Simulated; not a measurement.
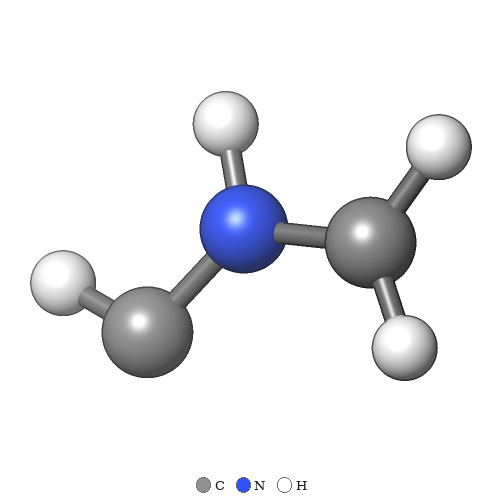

The picture shows the input geometry.

Input:

```yaml
crystal:
  periodic: [false, false, false]
  atoms:
    - {symbol: C, position_ang: [-0.915264, 0.310189, -0.458072]}
    - {symbol: C, position_ang: [0.911635, -1.134780, 0.278503]}
    - {symbol: N, position_ang: [0.281457, 0.031660, 0.168234]}
    - {symbol: H, position_ang: [-1.490854, -0.467143, -0.955470]}
    - {symbol: H, position_ang: [-1.305235, 1.322815, -0.463788]}
    - {symbol: H, position_ang: [0.709736, 0.855152, 0.591126]}
    - {symbol: H, position_ang: [1.807522, -0.984070, 0.824648]}
basis:
  gaussian: {orbitals: def2-SVPD}
total_charge: -1
hamiltonian: {xc: pbe, dispersion: d4}
relax: {f_tol: 0.03, max_steps: 250}
```

Command:

```sh
dft run in.yaml --threads 2 --pin off --events-out ev --progress --plain --max-ram 4352MiB
```

Output (its end):

```
mean field -3618.76374935 eV, -132.9871149024 hartree, gradient 8.8e-6 eV, S^2 0.000000; 1 other end points of the search recorded, 0 dependent functions left out
the calculation of the forces begins
reference -3618.76378596 eV, -132.9871162478 hartree; 12, 12 occupied and 80, 80 virtual orbitals, 769 factors
Total energy: -3618.87275710 eV, -132.9911208635 hartree
Atom 0 at    -1.081521     0.303023    -0.242574 Å, force     0.005715     0.009175    -0.016014 eV/Å
Atom 1 at     0.915762    -1.144193     0.202582 Å, force    -0.009041     0.006030    -0.007145 eV/Å
Atom 2 at     0.225099    -0.003410     0.206404 Å, force     0.008366    -0.015695     0.023170 eV/Å
Atom 3 at    -1.437548    -0.459408    -0.963077 Å, force    -0.001688    -0.000760     0.002917 eV/Å
Atom 4 at    -1.117883     1.333478    -0.658391 Å, force    -0.003943    -0.005272     0.002248 eV/Å
Atom 5 at     0.627695     0.833077     0.674767 Å, force     0.000240     0.003058    -0.002858 eV/Å
Atom 6 at     1.867393    -0.928745     0.765471 Å, force     0.000350     0.003464    -0.002319 eV/Å
Dipole moment:     0.276754     0.698901     0.071139 e Å
```

Time and hardware: the run behind this (7 atoms in its input) needed 15 s (wall time) on 2 threads of Arm Neoverse V1. The host was shared, and the program was a development build.
